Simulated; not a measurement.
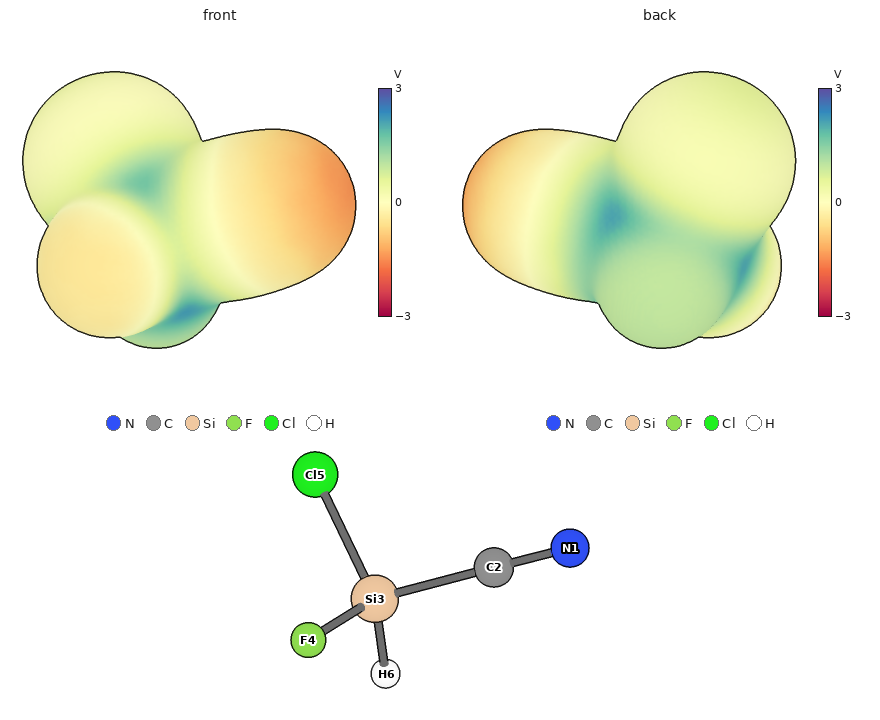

*CHClFNSi. The electrostatic potential painted on the density surface at 0.002 e/bohr³, seen from the front and from behind; red is negative and blue positive. The bare structure is drawn below in the same view.*

Level of theory: UKS PBE/def2-SVP.

```xyz
6

N    -1.9994    0.3051    1.4269
C    -1.0567    0.1907    0.7379
Si    0.4090   -0.0014   -0.3806
F     1.5233    1.0769    0.1022
Cl    1.1351   -1.9024   -0.1407
H     0.0308    0.2670   -1.7918
```

### Describe the electrostatic potential map.

The most negative region (about −1.4 V, or −32 kcal/mol for a unit charge) lies over N1, the most positive (about +2.0 V, or +46 kcal/mol for a unit charge) over Si3. N1 is a likely acceptor of a hydrogen bond.

Time and hardware: the PBE/def2-SVP relaxation behind this (6 atoms in its input) took 10 s of wall time on 2 threads of AMD EPYC 7R13 (Zen 3), with a peak memory of 0.21 GiB. The host was shared with other jobs. The program was a development build.
